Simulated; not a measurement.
## Run report: SiN2H6, molecular dynamics (part 1 of 2)

SiN2H6, computed with RKS PBE0-D4/def2-SVP.

It belongs to a series of runs on one base structure; here: dynamics from the last frame of an earlier run. Figures and captions count atoms from 1; the log counts them from 0 in places.

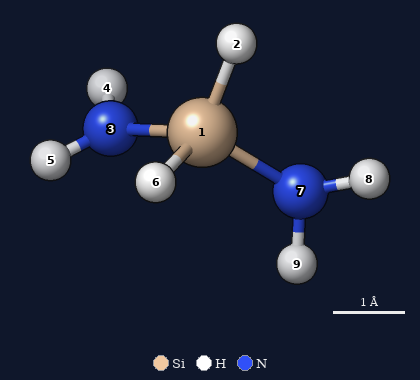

*The starting structure (ball-and-stick view, seen at a tilt; atoms are numbered from 1 in the order of the input).*

**Input file**
```yaml
crystal:
  periodic: [false, false, false]
  atoms:
    - { symbol: Si, position_ang: [0.061787, -0.101048, -0.03362] }
    - { symbol: H, position_ang: [-0.060289, -0.087826, 1.410289] }
    - { symbol: "N", position_ang: [1.665293, 0.01448, -0.704858] }
    - { symbol: H, position_ang: [2.47721, -0.542771, -0.450917] }
    - { symbol: H, position_ang: [1.853584, 0.811269, -1.283693] }
    - { symbol: H, position_ang: [-0.518403, 1.149835, -0.543663] }
    - { symbol: "N", position_ang: [-0.784855, -1.524003, -0.575073] }
    - { symbol: H, position_ang: [-1.573468, -1.966624, -0.019713] }
    - { symbol: H, position_ang: [-1.042253, -1.634874, -1.59176] }
basis:
  gaussian: { orbitals: def2-SVP }
hamiltonian:
  xc: pbe0
  dispersion: d4
md:
  timestep: 0.5
  n_steps: 100
  ensemble: nve_milne
  temperature: 700.0
  initial_velocities: maxwell_boltzmann
  seed: 678103
```

Machine: 1 thread of Arm Neoverse N1, 98 GiB of memory available, shared host.

Run as:
```bash
dft run input.yaml --threads 1 --pin off --max-ram 2048MiB --backend cpu --events-out ev --progress --plain --runs-dir out
```

**Log**
```
Engine: dft, aarch64-unknown-linux-gnu
Functional definition: PBE0
  parameter a = 0.25
  parameter kappa = 0.804
  parameter beta = 0.06672455060314922
  exchange = (1 - a)*pbe_x(kappa = kappa, mu = beta*pi^2/3) + a*exact_x
  correlation = pbe_c(beta = beta)
818 factors; integrals over basis functions are off by at most 6.0e-4 eV
mean field evaluation 1: about -10936.4617 eV, gradient 6.5e1 eV
mean field evaluation 2: about -10927.7923 eV, gradient 8.7e1 eV
mean field evaluation 4: about -10944.8207 eV, gradient 1.1e0 eV
mean field evaluation 8: about -10944.8331 eV, gradient 1.7e-2 eV
mean field -10944.83314191 eV, -402.2151992908 hartree, gradient 5.4e-5 eV, S^2 0.000000; 0 other end points of the search recorded, 0 dependent functions left out
the calculation of the forces begins
reference -10944.83316838 eV, -402.2152002636 hartree; 17, 17 occupied and 59, 59 virtual orbitals, 818 factors
md step     0: t =     0.00 fs  T =   700.0 K  F+E_penalty+E_count = -10944.94597143 eV  E_kin = 0.633374 eV  conserved = -10944.31259744 eV  (22 SCF iters)
these checks for a lower state are left out or cut short: starts, cluster_reference, orbital_swaps, neighbouring_geometries, increment
818 factors; integrals over basis functions are off by at most 5.8e-4 eV
mean field evaluation 16: about -10944.8030 eV, gradient 4.3e-3 eV
mean field -10944.81209942 eV, -402.2144259934 hartree, gradient 4.0e-5 eV, S^2 0.000000; 0 other end points of the search recorded, 0 dependent functions left out
the calculation of the forces begins
reference -10944.81212576 eV, -402.2144269616 hartree; 17, 17 occupied and 59, 59 virtual orbitals, 818 factors
md step     1: t =     0.50 fs  T =   677.1 K  F+E_penalty+E_count = -10944.92493795 eV  E_kin = 0.612664 eV  conserved = -10944.31227410 eV  (24 SCF iters, 3 dispersion substeps)
[... from here on the SCF iterations and repeated set-up lines of each step are left out, up to the last step ...]
md step     2: t =     1.00 fs  T =   652.5 K  F+E_penalty+E_count = -10944.90288659 eV  E_kin = 0.590437 eV  conserved = -10944.31244937 eV  (24 SCF iters, 3 dispersion substeps)
md step     3: t =     1.50 fs  T =   631.5 K  F+E_penalty+E_count = -10944.88393196 eV  E_kin = 0.571374 eV  conserved = -10944.31255757 eV  (24 SCF iters, 3 dispersion substeps)
md step     4: t =     2.00 fs  T =   614.7 K  F+E_penalty+E_count = -10944.86870340 eV  E_kin = 0.556201 eV  conserved = -10944.31250241 eV  (24 SCF iters, 3 dispersion substeps)
md step     5: t =     2.50 fs  T =   597.8 K  F+E_penalty+E_count = -10944.85337789 eV  E_kin = 0.540876 eV  conserved = -10944.31250185 eV  (24 SCF iters, 3 dispersion substeps)
md step     6: t =     3.00 fs  T =   574.6 K  F+E_penalty+E_count = -10944.83234405 eV  E_kin = 0.519883 eV  conserved = -10944.31246114 eV  (24 SCF iters, 3 dispersion substeps)
md step     7: t =     3.50 fs  T =   542.1 K  F+E_penalty+E_count = -10944.80305152 eV  E_kin = 0.490513 eV  conserved = -10944.31253867 eV  (24 SCF iters, 3 dispersion substeps)
md step     8: t =     4.00 fs  T =   504.4 K  F+E_penalty+E_count = -10944.76896827 eV  E_kin = 0.456426 eV  conserved = -10944.31254183 eV  (24 SCF iters, 3 dispersion substeps)
md step     9: t =     4.50 fs  T =   469.1 K  F+E_penalty+E_count = -10944.73691005 eV  E_kin = 0.424488 eV  conserved = -10944.31242222 eV  (23 SCF iters, 3 dispersion substeps)
md step    10: t =     5.00 fs  T =   440.8 K  F+E_penalty+E_count = -10944.71141455 eV  E_kin = 0.398873 eV  conserved = -10944.31254175 eV  (24 SCF iters, 3 dispersion substeps)
md step    11: t =     5.50 fs  T =   418.4 K  F+E_penalty+E_count = -10944.69110456 eV  E_kin = 0.378571 eV  conserved = -10944.31253316 eV  (24 SCF iters, 3 dispersion substeps)
md step    12: t =     6.00 fs  T =   395.4 K  F+E_penalty+E_count = -10944.67016881 eV  E_kin = 0.357737 eV  conserved = -10944.31243173 eV  (24 SCF iters, 3 dispersion substeps)
md step    13: t =     6.50 fs  T =   365.6 K  F+E_penalty+E_count = -10944.64324507 eV  E_kin = 0.330769 eV  conserved = -10944.31247632 eV  (24 SCF iters, 3 dispersion substeps)
md step    14: t =     7.00 fs  T =   327.7 K  F+E_penalty+E_count = -10944.60898475 eV  E_kin = 0.296507 eV  conserved = -10944.31247802 eV  (23 SCF iters, 3 dispersion substeps)
md step    15: t =     7.50 fs  T =   285.3 K  F+E_penalty+E_count = -10944.57058950 eV  E_kin = 0.258104 eV  conserved = -10944.31248571 eV  (24 SCF iters, 3 dispersion substeps)
md step    16: t =     8.00 fs  T =   244.7 K  F+E_penalty+E_count = -10944.53387690 eV  E_kin = 0.221434 eV  conserved = -10944.31244272 eV  (24 SCF iters, 3 dispersion substeps)
md step    17: t =     8.50 fs  T =   212.6 K  F+E_penalty+E_count = -10944.50478584 eV  E_kin = 0.192324 eV  conserved = -10944.31246136 eV  (25 SCF iters, 3 dispersion substeps)
md step    18: t =     9.00 fs  T =   194.3 K  F+E_penalty+E_count = -10944.48837279 eV  E_kin = 0.175832 eV  conserved = -10944.31254084 eV  (24 SCF iters, 3 dispersion substeps)
md step    19: t =     9.50 fs  T =   194.8 K  F+E_penalty+E_count = -10944.48874224 eV  E_kin = 0.176293 eV  conserved = -10944.31244965 eV  (25 SCF iters, 3 dispersion substeps)
md step    20: t =    10.00 fs  T =   217.0 K  F+E_penalty+E_count = -10944.50884134 eV  E_kin = 0.196371 eV  conserved = -10944.31247074 eV  (25 SCF iters, 3 dispersion substeps)
md step    21: t =    10.50 fs  T =   261.3 K  F+E_penalty+E_count = -10944.54896576 eV  E_kin = 0.236432 eV  conserved = -10944.31253367 eV  (24 SCF iters, 3 dispersion substeps)
md step    22: t =    11.00 fs  T =   322.5 K  F+E_penalty+E_count = -10944.60428990 eV  E_kin = 0.291794 eV  conserved = -10944.31249583 eV  (24 SCF iters, 3 dispersion substeps)
md step    23: t =    11.50 fs  T =   388.9 K  F+E_penalty+E_count = -10944.66439120 eV  E_kin = 0.351910 eV  conserved = -10944.31248170 eV  (24 SCF iters, 3 dispersion substeps)
md step    24: t =    12.00 fs  T =   446.5 K  F+E_penalty+E_count = -10944.71645328 eV  E_kin = 0.403984 eV  conserved = -10944.31246962 eV  (24 SCF iters, 3 dispersion substeps)
md step    25: t =    12.50 fs  T =   485.2 K  F+E_penalty+E_count = -10944.75153060 eV  E_kin = 0.439009 eV  conserved = -10944.31252205 eV  (24 SCF iters, 3 dispersion substeps)
md step    26: t =    13.00 fs  T =   505.0 K  F+E_penalty+E_count = -10944.76940128 eV  E_kin = 0.456912 eV  conserved = -10944.31248915 eV  (24 SCF iters, 3 dispersion substeps)
md step    27: t =    13.50 fs  T =   514.1 K  F+E_penalty+E_count = -10944.77768436 eV  E_kin = 0.465212 eV  conserved = -10944.31247230 eV  (24 SCF iters, 3 dispersion substeps)
md step    28: t =    14.00 fs  T =   523.1 K  F+E_penalty+E_count = -10944.78587408 eV  E_kin = 0.473346 eV  conserved = -10944.31252813 eV  (24 SCF iters, 3 dispersion substeps)
md step    29: t =    14.50 fs  T =   537.2 K  F+E_penalty+E_count = -10944.79855466 eV  E_kin = 0.486055 eV  conserved = -10944.31249950 eV  (24 SCF iters, 3 dispersion substeps)
md step    30: t =    15.00 fs  T =   553.5 K  F+E_penalty+E_count = -10944.81330653 eV  E_kin = 0.500799 eV  conserved = -10944.31250800 eV  (24 SCF iters, 3 dispersion substeps)
md step    31: t =    15.50 fs  T =   565.4 K  F+E_penalty+E_count = -10944.82405406 eV  E_kin = 0.511593 eV  conserved = -10944.31246119 eV  (24 SCF iters, 3 dispersion substeps)
md step    32: t =    16.00 fs  T =   567.6 K  F+E_penalty+E_count = -10944.82608292 eV  E_kin = 0.513614 eV  conserved = -10944.31246923 eV  (24 SCF iters, 3 dispersion substeps)
md step    33: t =    16.50 fs  T =   559.9 K  F+E_penalty+E_count = -10944.81911671 eV  E_kin = 0.506584 eV  conserved = -10944.31253270 eV  (24 SCF iters, 3 dispersion substeps)
md step    34: t =    17.00 fs  T =   546.3 K  F+E_penalty+E_count = -10944.80674391 eV  E_kin = 0.494324 eV  conserved = -10944.31241964 eV  (24 SCF iters, 3 dispersion substeps)
md step    35: t =    17.50 fs  T =   532.2 K  F+E_penalty+E_count = -10944.79401650 eV  E_kin = 0.481540 eV  conserved = -10944.31247674 eV  (24 SCF iters, 3 dispersion substeps)
md step    36: t =    18.00 fs  T =   522.8 K  F+E_penalty+E_count = -10944.78562226 eV  E_kin = 0.473072 eV  conserved = -10944.31255025 eV  (24 SCF iters, 3 dispersion substeps)
md step    37: t =    18.50 fs  T =   522.4 K  F+E_penalty+E_count = -10944.78509925 eV  E_kin = 0.472657 eV  conserved = -10944.31244216 eV  (24 SCF iters, 3 dispersion substeps)
md step    38: t =    19.00 fs  T =   533.0 K  F+E_penalty+E_count = -10944.79472997 eV  E_kin = 0.482237 eV  conserved = -10944.31249297 eV  (24 SCF iters, 3 dispersion substeps)
md step    39: t =    19.50 fs  T =   554.6 K  F+E_penalty+E_count = -10944.81429744 eV  E_kin = 0.501786 eV  conserved = -10944.31251113 eV  (24 SCF iters, 3 dispersion substeps)
md step    40: t =    20.00 fs  T =   581.8 K  F+E_penalty+E_count = -10944.83891357 eV  E_kin = 0.526398 eV  conserved = -10944.31251522 eV  (24 SCF iters, 3 dispersion substeps)
md step    41: t =    20.50 fs  T =   603.3 K  F+E_penalty+E_count = -10944.85840929 eV  E_kin = 0.545920 eV  conserved = -10944.31248934 eV  (24 SCF iters, 3 dispersion substeps)
md step    42: t =    21.00 fs  T =   605.0 K  F+E_penalty+E_count = -10944.85983003 eV  E_kin = 0.547400 eV  conserved = -10944.31242979 eV  (24 SCF iters, 3 dispersion substeps)
md step    43: t =    21.50 fs  T =   575.8 K  F+E_penalty+E_count = -10944.83355685 eV  E_kin = 0.520998 eV  conserved = -10944.31255873 eV  (24 SCF iters, 3 dispersion substeps)
md step    44: t =    22.00 fs  T =   515.9 K  F+E_penalty+E_count = -10944.77927835 eV  E_kin = 0.466796 eV  conserved = -10944.31248189 eV  (24 SCF iters, 3 dispersion substeps)
md step    45: t =    22.50 fs  T =   436.6 K  F+E_penalty+E_count = -10944.70746422 eV  E_kin = 0.395038 eV  conserved = -10944.31242594 eV  (24 SCF iters, 3 dispersion substeps)
md step    46: t =    23.00 fs  T =   356.5 K  F+E_penalty+E_count = -10944.63517065 eV  E_kin = 0.322597 eV  conserved = -10944.31257390 eV  (24 SCF iters, 3 dispersion substeps)
md step    47: t =    23.50 fs  T =   293.2 K  F+E_penalty+E_count = -10944.57783809 eV  E_kin = 0.265324 eV  conserved = -10944.31251389 eV  (24 SCF iters, 3 dispersion substeps)
md step    48: t =    24.00 fs  T =   254.3 K  F+E_penalty+E_count = -10944.54257840 eV  E_kin = 0.230099 eV  conserved = -10944.31247953 eV  (25 SCF iters, 3 dispersion substeps)
md step    49: t =    24.50 fs  T =   237.0 K  F+E_penalty+E_count = -10944.52692432 eV  E_kin = 0.214428 eV  conserved = -10944.31249680 eV  (24 SCF iters, 3 dispersion substeps)
md step    50: t =    25.00 fs  T =   232.4 K  F+E_penalty+E_count = -10944.52276426 eV  E_kin = 0.210272 eV  conserved = -10944.31249225 eV  (25 SCF iters, 3 dispersion substeps)
md step    51: t =    25.50 fs  T =   231.8 K  F+E_penalty+E_count = -10944.52223079 eV  E_kin = 0.209724 eV  conserved = -10944.31250669 eV  (25 SCF iters, 3 dispersion substeps)
md step    52: t =    26.00 fs  T =   230.6 K  F+E_penalty+E_count = -10944.52106545 eV  E_kin = 0.208666 eV  conserved = -10944.31239989 eV  (24 SCF iters, 3 dispersion substeps)
md step    53: t =    26.50 fs  T =   228.0 K  F+E_penalty+E_count = -10944.51879551 eV  E_kin = 0.206308 eV  conserved = -10944.31248767 eV  (24 SCF iters, 3 dispersion substeps)
md step    54: t =    27.00 fs  T =   226.7 K  F+E_penalty+E_count = -10944.51765805 eV  E_kin = 0.205105 eV  conserved = -10944.31255349 eV  (24 SCF iters, 3 dispersion substeps)
md step    55: t =    27.50 fs  T =   230.8 K  F+E_penalty+E_count = -10944.52124640 eV  E_kin = 0.208863 eV  conserved = -10944.31238362 eV  (24 SCF iters, 3 dispersion substeps)
md step    56: t =    28.00 fs  T =   244.4 K  F+E_penalty+E_count = -10944.53362540 eV  E_kin = 0.221134 eV  conserved = -10944.31249127 eV  (23 SCF iters, 3 dispersion substeps)
md step    57: t =    28.50 fs  T =   271.3 K  F+E_penalty+E_count = -10944.55805741 eV  E_kin = 0.245495 eV  conserved = -10944.31256219 eV  (23 SCF iters, 3 dispersion substeps)
md step    58: t =    29.00 fs  T =   312.0 K  F+E_penalty+E_count = -10944.59479280 eV  E_kin = 0.282345 eV  conserved = -10944.31244769 eV  (24 SCF iters, 3 dispersion substeps)
md step    59: t =    29.50 fs  T =   361.1 K  F+E_penalty+E_count = -10944.63919513 eV  E_kin = 0.326720 eV  conserved = -10944.31247533 eV  (23 SCF iters, 3 dispersion substeps)
md step    60: t =    30.00 fs  T =   408.1 K  F+E_penalty+E_count = -10944.68175041 eV  E_kin = 0.369237 eV  conserved = -10944.31251364 eV  (24 SCF iters, 3 dispersion substeps)
md step    61: t =    30.50 fs  T =   441.3 K  F+E_penalty+E_count = -10944.71185799 eV  E_kin = 0.399338 eV  conserved = -10944.31252001 eV  (24 SCF iters, 3 dispersion substeps)
md step    62: t =    31.00 fs  T =   454.5 K  F+E_penalty+E_count = -10944.72371779 eV  E_kin = 0.411264 eV  conserved = -10944.31245345 eV  (24 SCF iters, 3 dispersion substeps)
md step    63: t =    31.50 fs  T =   450.8 K  F+E_penalty+E_count = -10944.72040657 eV  E_kin = 0.407932 eV  conserved = -10944.31247456 eV  (24 SCF iters, 3 dispersion substeps)
md step    64: t =    32.00 fs  T =   443.1 K  F+E_penalty+E_count = -10944.71348883 eV  E_kin = 0.400915 eV  conserved = -10944.31257388 eV  (24 SCF iters, 3 dispersion substeps)
md step    65: t =    32.50 fs  T =   447.2 K  F+E_penalty+E_count = -10944.71716132 eV  E_kin = 0.404664 eV  conserved = -10944.31249756 eV  (23 SCF iters, 3 dispersion substeps)
md step    66: t =    33.00 fs  T =   472.6 K  F+E_penalty+E_count = -10944.74006902 eV  E_kin = 0.427590 eV  conserved = -10944.31247909 eV  (24 SCF iters, 3 dispersion substeps)
md step    67: t =    33.50 fs  T =   516.8 K  F+E_penalty+E_count = -10944.78012198 eV  E_kin = 0.467572 eV  conserved = -10944.31255025 eV  (24 SCF iters, 3 dispersion substeps)
md step    68: t =    34.00 fs  T =   567.3 K  F+E_penalty+E_count = -10944.82577359 eV  E_kin = 0.513261 eV  conserved = -10944.31251299 eV  (22 SCF iters, 3 dispersion substeps)
md step    69: t =    34.50 fs  T =   607.9 K  F+E_penalty+E_count = -10944.86244858 eV  E_kin = 0.549999 eV  conserved = -10944.31244933 eV  (23 SCF iters, 3 dispersion substeps)
md step    70: t =    35.00 fs  T =   626.1 K  F+E_penalty+E_count = -10944.87898983 eV  E_kin = 0.566529 eV  conserved = -10944.31246099 eV  (24 SCF iters, 3 dispersion substeps)
md step    71: t =    35.50 fs  T =   617.1 K  F+E_penalty+E_count = -10944.87089677 eV  E_kin = 0.558377 eV  conserved = -10944.31251973 eV  (24 SCF iters, 3 dispersion substeps)
md step    72: t =    36.00 fs  T =   583.4 K  F+E_penalty+E_count = -10944.84031687 eV  E_kin = 0.527857 eV  conserved = -10944.31245990 eV  (24 SCF iters, 3 dispersion substeps)
md step    73: t =    36.50 fs  T =   532.5 K  F+E_penalty+E_count = -10944.79424564 eV  E_kin = 0.481807 eV  conserved = -10944.31243911 eV  (24 SCF iters, 3 dispersion substeps)
md step    74: t =    37.00 fs  T =   475.4 K  F+E_penalty+E_count = -10944.74269165 eV  E_kin = 0.430157 eV  conserved = -10944.31253435 eV  (24 SCF iters, 3 dispersion substeps)
md step    75: t =    37.50 fs  T =   424.5 K  F+E_penalty+E_count = -10944.69660382 eV  E_kin = 0.384117 eV  conserved = -10944.31248704 eV  (24 SCF iters, 3 dispersion substeps)
md step    76: t =    38.00 fs  T =   389.6 K  F+E_penalty+E_count = -10944.66501228 eV  E_kin = 0.352522 eV  conserved = -10944.31249072 eV  (24 SCF iters, 3 dispersion substeps)
md step    77: t =    38.50 fs  T =   374.9 K  F+E_penalty+E_count = -10944.65175311 eV  E_kin = 0.339244 eV  conserved = -10944.31250900 eV  (24 SCF iters, 3 dispersion substeps)
md step    78: t =    39.00 fs  T =   376.7 K  F+E_penalty+E_count = -10944.65336418 eV  E_kin = 0.340874 eV  conserved = -10944.31248981 eV  (24 SCF iters, 3 dispersion substeps)
md step    79: t =    39.50 fs  T =   384.9 K  F+E_penalty+E_count = -10944.66085083 eV  E_kin = 0.348303 eV  conserved = -10944.31254781 eV  (24 SCF iters, 3 dispersion substeps)
md step    80: t =    40.00 fs  T =   389.3 K  F+E_penalty+E_count = -10944.66466981 eV  E_kin = 0.352213 eV  conserved = -10944.31245702 eV  (24 SCF iters, 3 dispersion substeps)
md step    81: t =    40.50 fs  T =   384.5 K  F+E_penalty+E_count = -10944.66037761 eV  E_kin = 0.347892 eV  conserved = -10944.31248568 eV  (24 SCF iters, 3 dispersion substeps)
md step    82: t =    41.00 fs  T =   375.0 K  F+E_penalty+E_count = -10944.65188342 eV  E_kin = 0.339319 eV  conserved = -10944.31256465 eV  (23 SCF iters, 3 dispersion substeps)
md step    83: t =    41.50 fs  T =   372.5 K  F+E_penalty+E_count = -10944.64951054 eV  E_kin = 0.337034 eV  conserved = -10944.31247643 eV  (23 SCF iters, 3 dispersion substeps)
md step    84: t =    42.00 fs  T =   388.2 K  F+E_penalty+E_count = -10944.66377677 eV  E_kin = 0.351258 eV  conserved = -10944.31251887 eV  (24 SCF iters, 3 dispersion substeps)
md step    85: t =    42.50 fs  T =   426.2 K  F+E_penalty+E_count = -10944.69817338 eV  E_kin = 0.385652 eV  conserved = -10944.31252139 eV  (24 SCF iters, 3 dispersion substeps)
```

Cost: the PBE0-D4/def2-SVP dynamics run behind this (9 atoms in its input) needed 5.9 min on one thread of Arm Neoverse N1. The machine was shared, and the program was a development build.
